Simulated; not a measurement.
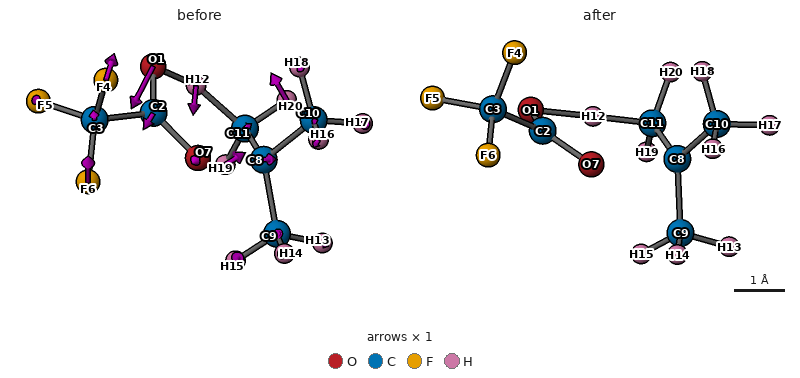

The structure of C6H9F3O2 (coarse preliminary run) before (left) and after (right) a saddle-point search, at one scale. The purple arrows give the displacements, at their true length.

A ball-and-stick model, seen at a tilt.

The reaction that was planned forms O1–H12 and breaks O7–C8, C11–H12 (atoms numbered from 1 in input order).

Level of theory: RKS PBE0-D4/def2-SVP.

Input
```yaml
crystal:
  periodic: [false, false, false]
  atoms:
    - {symbol: O, position_ang: [0.499043, -0.454418, 2.028216]}
    - {symbol: C, position_ang: [0.756757, 0.511045, 1.314643]}
    - {symbol: C, position_ang: [1.586624, 1.670501, 1.908416]}
    - {symbol: F, position_ang: [0.766401, 2.482165, 2.575077]}
    - {symbol: F, position_ang: [2.493141, 1.200245, 2.750088]}
    - {symbol: F, position_ang: [2.197724, 2.373003, 0.965833]}
    - {symbol: O, position_ang: [0.412358, 0.699895, 0.100526]}
    - {symbol: C, position_ang: [-0.448989, -0.444569, -0.713476]}
    - {symbol: C, position_ang: [0.047095, -0.178172, -2.111808]}
    - {symbol: C, position_ang: [-1.867534, 0.013437, -0.473570]}
    - {symbol: C, position_ang: [-0.129551, -1.773554, -0.120683]}
    - {symbol: H, position_ang: [0.166182, -1.358432, 1.169087]}
    - {symbol: H, position_ang: [-0.491591, -0.846463, -2.800179]}
    - {symbol: H, position_ang: [-0.124699, 0.863368, -2.419626]}
    - {symbol: H, position_ang: [1.119574, -0.402440, -2.189548]}
    - {symbol: H, position_ang: [-2.001449, 1.068849, -0.748590]}
    - {symbol: H, position_ang: [-2.543526, -0.597779, -1.089859]}
    - {symbol: H, position_ang: [-2.150713, -0.127487, 0.579214]}
    - {symbol: H, position_ang: [0.723103, -2.268626, -0.606257]}
    - {symbol: H, position_ang: [-1.010049, -2.430569, -0.117403]}
basis:
  gaussian: {orbitals: def2-SVP}
hamiltonian: {xc: pbe0, dispersion: d4}
saddle:
  f_tol: 0.03
  max_steps: 150
  mode_guess:
    - [-0.2579, -0.7004, -0.6656]
    - [0.0000, 0.0000, 0.0000]
    - [0.0000, 0.0000, 0.0000]
    - [0.0000, 0.0000, 0.0000]
    - [0.0000, 0.0000, 0.0000]
    - [0.0000, 0.0000, 0.0000]
    - [0.5228, 0.6947, 0.4941]
    - [-0.5228, -0.6947, -0.4941]
    - [0.0000, 0.0000, 0.0000]
    - [0.0000, 0.0000, 0.0000]
    - [-0.2132, -0.2993, -0.9300]
    - [0.4711, 0.9997, 1.5956]
    - [0.0000, 0.0000, 0.0000]
    - [0.0000, 0.0000, 0.0000]
    - [0.0000, 0.0000, 0.0000]
    - [0.0000, 0.0000, 0.0000]
    - [0.0000, 0.0000, 0.0000]
    - [0.0000, 0.0000, 0.0000]
    - [0.0000, 0.0000, 0.0000]
    - [0.0000, 0.0000, 0.0000]
```

Summarise the run.

Answer. The search converged after 62 steps with a largest force component of 0.011 eV/Å and a curvature of −8.39 eV/Å² along the mode that it followed. The atom that moves furthest after the best rigid fit is O1 (1.04 Å). By element the largest moves are O 1.04 Å, F 0.83 Å, H 0.73 Å, C 0.42 Å. Among the contacts that change: O7–C8 1.648 → 2.218 Å, C11–H12 1.387 → 1.253 Å, O1–H12 1.291 → 1.394 Å, C8–C11 1.490 → 1.413 Å. Bond angles that change, for instance: H12–C11–H19 112.4° → 101.8°, H12–C11–H20 110.3° → 104.2°, C10–C8–C11 114.1° → 120.3°. Among other motions, groups turn about O1–C2 by about 35°.

Time and hardware: the run behind this (20 atoms in its input) took 10 min (wall time) on one NVIDIA H100 GPU, with 4 threads (processor not recorded). The GPU was shared, so the time is rough. The program was a development build.
